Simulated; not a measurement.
# PbO2 monolayer (1T): vibrational entropy S against temperature, fitted and tested on a withheld row

System: PbO2 monolayer (1T), 1 Pb and 2 O in the cell. Cell as run: a = 3.342, b = 3.342, c = 28.308 Å, angles 90.0, 90.0, 120.0°, 3 atoms. From the study “PbO2 monolayer (1T): phonons and vibrational spectra”.

Method: DFT LDA, scalar-relativistic, plane waves, PAW. Settings shared by all rows: cutoff 420 eV, 12×12×1 k-mesh, 6×6×1 q-mesh, fixed occupations. Values taken over the cell's volume include its vacuum. The program's warnings: phonon interpolation lacks quadrupole term and symmetry narrowed by fft grid. Without the field, the optical modes at Γ span 339 to 440 cm⁻¹. In a sheet or slab the interpolated bending branch near Γ is rough, since the rotational sum rule isn't imposed. Spin-orbit coupling is left out, which can matter for the heavy elements here. The starting cell was built on a prototype and not taken from a measurement. These are harmonic frequencies at zero temperature: anharmonic shifts, linewidths and thermal expansion are left out.

Harmonic thermodynamic functions per atom, from the density of states. Interpolated from a 6×6×1 q mesh.

Computed values, one withheld:

```
temperature (K)  vibrational entropy S (J/mol-atom/K)
              0                                  0.00
            100                                  8.46
            200                                 17.05
            300                                 24.52
            400                                 30.63
            500                                     ?
            600                                 39.92
            700                                 43.58
            800                                 46.79
            900                                 49.64
           1000                                 52.21
```

**Question.** Choose a law, fit it, and give the withheld vibrational entropy S (temperature = 500 K).

**Law.** At high temperature the harmonic entropy is S = 3R [ln(T/θ₀) + 1] + b/T², with kθ₀ the geometric mean of ħω, so S − 3R ln T is a straight line in 1/T² (3R = 24.943 J/(mol K), T in K). Only rows from 300 K up are used. In symbols, S − 3R ln T = c0 + c1 (10⁴/T²), with vibrational entropy S in J/mol-atom/K.

**Fit.** Least squares on 7 rows: the means are 0.0371096 for 10⁴/T² and -119.444 for S − 3R ln T; the sums about the means are Sxx = 0.00829651 and Sxy = 0.19239. So c1 = Sxy/Sxx = 23.1893 and c0 = -119.444 − c1 × 0.0371096 = -120.305.

```
temperature (K)    10⁴/T²  S − 3R ln T  computed     fit  computed − fit
            300   0.11111    -117.7517     24.52  24.543          -0.023
            400    0.0625    -118.8175     30.63  30.592           0.038
            600  0.027778    -119.6412     39.92  39.900           0.020
            700  0.020408    -119.8262     43.58  43.574           0.006
            800  0.015625    -119.9469     46.79  46.794          -0.004
            900  0.012346    -120.0349     49.64  49.656          -0.016
           1000      0.01    -120.0929     52.21  52.230          -0.020
```

The intercept is 3R (1 − ln θ₀), so θ₀ = exp(1 − c0/3R) = 338 K, or 235 cm⁻¹.

**Prediction.** At temperature = 500 K, 10⁴/T² = 0.04, the fit gives S − 3R ln T = -119.3774, so the law predicts 35.636 J/mol-atom/K. The computed value is 35.66 J/mol-atom/K, 0.024 above the prediction (0.1 % of it). The row lies between fitted rows, so this is an interpolation.

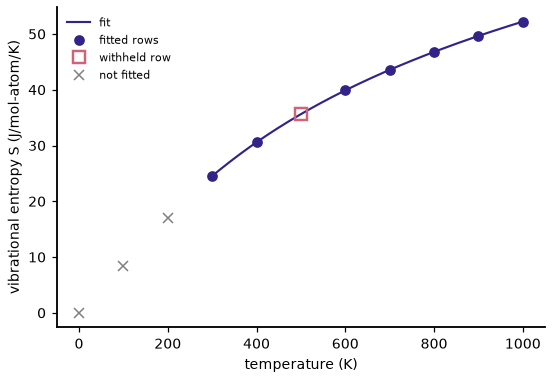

The rows, the fitted law and the withheld row.

Run time: 5.4 min on 8 threads of Arm Neoverse V1, shared host (DFPT phonons, LDA, PbO2, 3 atoms, k-mesh 12×12×1, cutoff 420 eV, q-mesh 6×6×1).

[Logs are printed without paths, hosts, clocks, repeated set-up lines and the standing remarks that a program may print on its own settings, such as how far it seeks lower states.]

[Hosts, paths, dates, database ids (printed as entryN), source tags and the programs' standing remarks are cut or masked in the printed files.]
